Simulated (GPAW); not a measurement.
# What passes: Ag chain with two C atoms in line

The transmission of an Ag chain with two C atoms in line, at zero bias (PBE in GPAW, DZP basis). The grey steps count the channels that the perfect lead has open at each energy, the most that could pass. Both spins are treated alike.

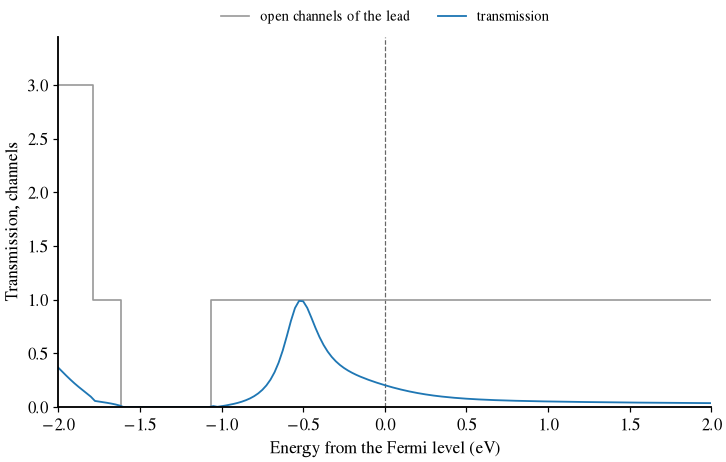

At the Fermi level the lead offers one channel for each spin, of which 0.203 gets through. That makes a conductance of 0.203 G₀ (G₀ = 2e²/h). The leads are straight, evenly spaced chains, which a free chain of such atoms needn't be.

Values given without a source come from calculations.

Measured cost: 2.2 min on 1 thread of Arm Neoverse V1, shared host (GPAW, transmission, PBE, LCAO, Ag7C, 16 atoms, k-mesh 1×1×2, basis dzp, transverse mesh 1×1).
